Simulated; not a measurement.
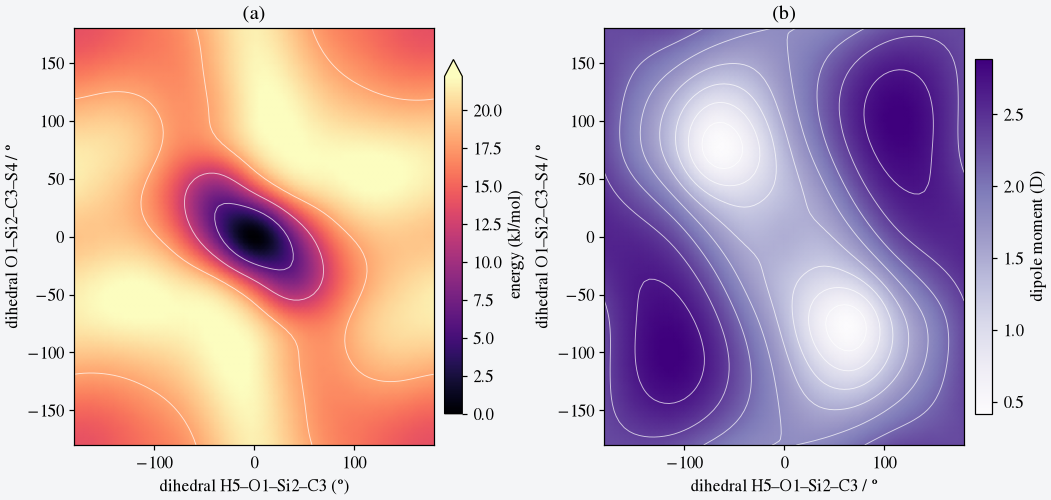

CH4OSSi, SMILES O[SiH2]C=S. The first coordinate is: dihedral H5–O1–Si2–C3; the second: dihedral O1–Si2–C3–S4. Nothing is relaxed (all other coordinates rigid). The grid has 10 × 10 points; 94 points were computed and 6 follow by symmetry. Energies are in kJ/mol, from the lowest grid point. Method: RKS PBE0-D4/def2-TZVP.

Panel (a) is the energy and panel (b) the computed dipole moment on the same grid.

Drawn: a smooth colour map with a few white contour lines, one colour for all values above the top of the scale. Between grid points the surface is interpolated.

### How does the dipole moment vary over the map, and what is it at the lowest grid point?

Leaving out the highest fifth of the energies, it runs from 0.47 D at dihedral H5–O1–Si2–C3 = −72°, dihedral O1–Si2–C3–S4 = 72° to 2.88 D at dihedral H5–O1–Si2–C3 = −108°, dihedral O1–Si2–C3–S4 = −108°. At the lowest grid point, dihedral H5–O1–Si2–C3 = 0°, dihedral O1–Si2–C3–S4 = 0°, it is 1.47 D.

```
dihedral O1–Si2–C3–S4 ↓, dihedral H5–O1–Si2–C3 →  −180  −144  −108   −72   −36     0    36    72   108   144
                                             144  2.34  2.06  1.76  1.46  1.46  1.75  2.09  2.46  2.69  2.61
                                             108  2.32  1.84  1.30  0.78  0.99  1.59  2.13  2.61  2.88  2.75
                                              72  2.34  1.84  1.23  0.47  0.69  1.37  1.95  2.49  2.82  2.73
                                              36  2.49  2.19  1.74  1.17  1.08  1.33  1.67  2.20  2.61  2.68
                                               0  2.60  2.54  2.28  1.78  1.43  1.47  1.43  1.78  2.28  2.54
                                             −36  2.49  2.68  2.61  2.20  1.67  1.33  1.08  1.17  1.74  2.19
                                             −72  2.34  2.73  2.82  2.49  1.95  1.37  0.69  0.47  1.23  1.84
                                            −108  2.32  2.75  2.88  2.61  2.13  1.59  0.99  0.78  1.30  1.84
                                            −144  2.34  2.61  2.69  2.46  2.09  1.75  1.46  1.46  1.76  2.06
                                            −180  2.32  2.33  2.27  2.04  1.85  1.80  1.85  2.04  2.27  2.33
```

The run behind this (8 atoms in its input) took 7.5 min on one thread of Intel Xeon Platinum 8488C (Sapphire Rapids). Launch command: `dft run input.yaml --threads 1 --pin off --max-ram 2560MiB --backend cpu --events-out ev --progress --plain --runs-dir out`. The host was shared, and the program was a development build.
